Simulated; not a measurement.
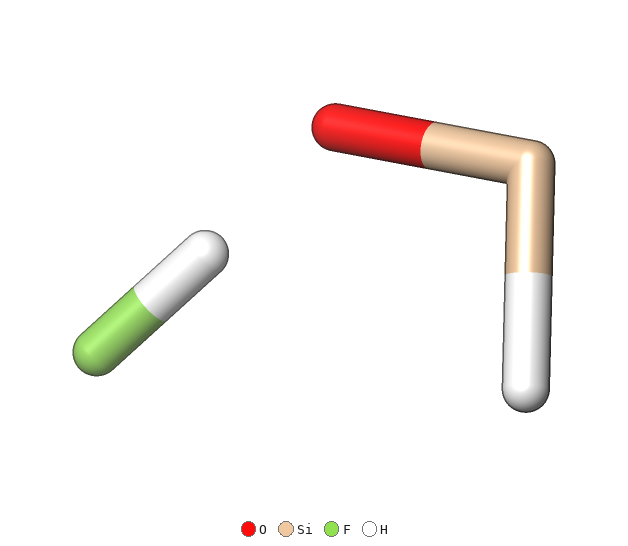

The picture shows a molecular structure as a stick model. Every bond is drawn as one stick, whatever its order.

The species has charge −1 and is a spin singlet. Computed geometry: PBE-D4/def2-SVPD optimisation. No frequency run is at hand to confirm it as a minimum.

Count the atoms of each element.

Answer. FH2OSi(-), 5 atoms: 1 fluorine, 2 hydrogen, 1 oxygen and 1 silicon. Judged by distances it falls into 2 fragments: HOSi, HF.

How many bonds of each kind are drawn?

Answer. 1 O–Si, 1 F–H, 1 Si–H. Sticks follow a distance rule.

Which point group does it belong to?

Answer. Cs.

How many atoms are distinct by symmetry?

Answer. 5: 1 O, 1 Si, 1 F, 1 H, 1 H.

The calculation behind this (5 atoms in its input) took 24 s on 2 threads of Arm Neoverse V1. The host was shared, and the program was a development build.
